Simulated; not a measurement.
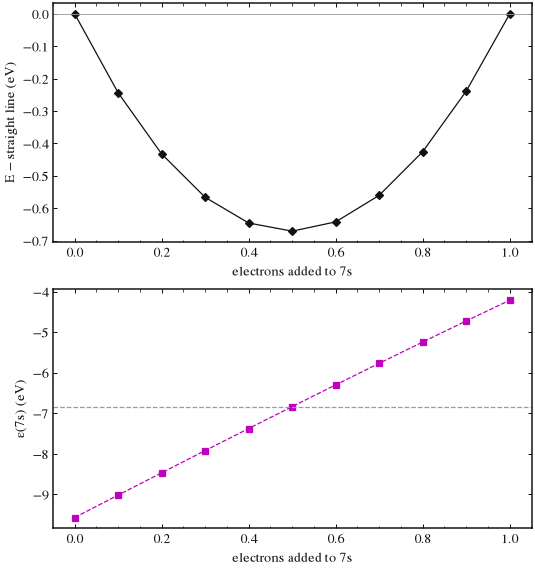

The calculation used the in-house radial solver at this level: scalar-relativistic Kohn-Sham, r2SCAN, spin-unpolarised, spherical densities, finite nucleus. The occupation of the 7s shell is varied from No⁺ ([Rn] 5f14 7s1) to No ([Rn] 5f14 7s2), with spherical fractional occupations. The plot shows the total energy less the straight line between the end points, and the eigenvalue of 7s (the dashed line is minus the energy to take the whole electron out).

**Describe the curve.**

The curve is convex (below the straight line), with the largest deviation among the points computed, −0.67 eV, at 0.5. The end points differ by 6.85 eV, the energy to take the electron out. The eigenvalue, which is the slope of the energy (Janak's theorem), moves from −9.57 eV at 0 to −4.21 eV at 1; for a straight line it would stay constant, and a parabola would sag by an eighth of this change, scaled to a whole electron, 0.67 eV. Convexity is the delocalisation error: fractional charges are too low in energy.

Cost: 11 timed runs behind this needed 0.17 to 0.28 s of wall time each (median 0.2 s), on one thread (processor not recorded).
